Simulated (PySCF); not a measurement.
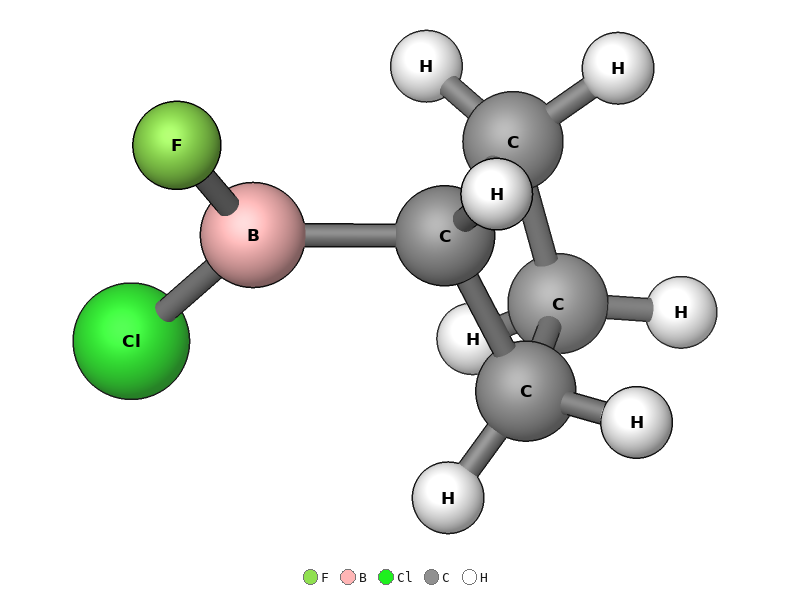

The geometry was computed by an optimisation with GFN2-xTB. No frequency run is at hand to confirm it as a minimum. Level of theory: ωB97X-D/def2-SVPD, gas phase (PySCF 2.14.0). Excitations: vertical, linear response.

Predict the main results.

The species is C4H7BClF (`FB(Cl)C1CCC1`).
- dipole moment: 1.78 D
- HOMO energy (Kohn–Sham orbital): −10.43 eV
- LUMO energy (Kohn–Sham orbital): 1.29 eV
- HOMO–LUMO gap: 11.72 eV
- mean static polarisability: 69.1 bohr³
- lowest vertical singlet excitation: 6.73 eV
- its oscillator strength: 0.008
- brightest of the 8 lowest singlets: 8.44 eV
- its oscillator strength: 0.10

The geometry is semi-empirical. Around B such bond lengths and angles can be off by a tenth of an ångström or more and by several degrees, and values that hang on the shape move with them.

Run time: the TDDFT wB97X-D/def2-SVPD run behind this (14 atoms in its input) needed 30 s of wall time on one thread of Arm Neoverse V2, with a peak memory of 0.86 GiB. The host was shared with other jobs.
